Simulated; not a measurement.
# Structure: Sc2C(OH)2 MXene monolayer

Sc2C(OH)2 MXene monolayer; a = 3.277 Å in the plane. This is the relaxed structure, by PBE with D3(BJ) dispersion.

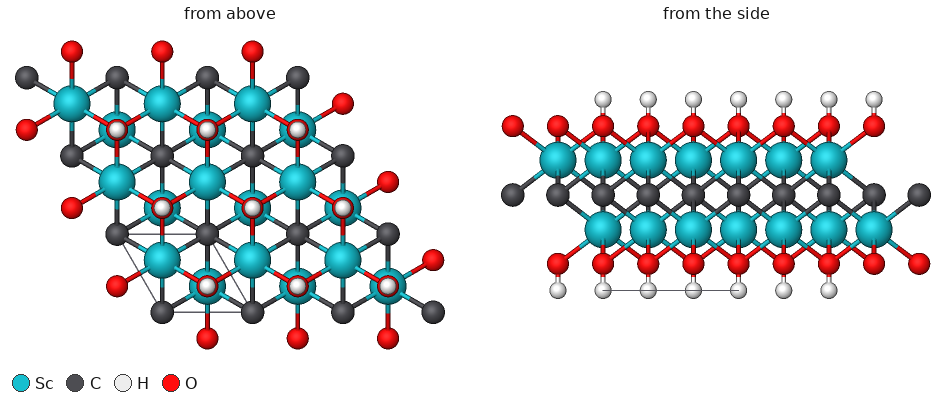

From bottom to top the planes hold H, O, Sc, C, Sc, O, H, and the layer measures 6.93 Å from the lowest to the highest nuclei. Around each Sc lie three C and three O, at the corners of an octahedron, 2.26–2.27 Å away. Each H has one O neighbour, 0.97 Å away. Seen from above, the upper and lower neighbours of Sc show at different places, turned by about 60°, which tells the octahedron from a prism.

Measured cost: 77 s on 2 threads of AMD EPYC 7R43 (Zen 3), shared host (cell relaxation, PBE-D3(BJ), Sc2H2CO2, 7 atoms, k-mesh 12×12×1, cutoff 420 eV).
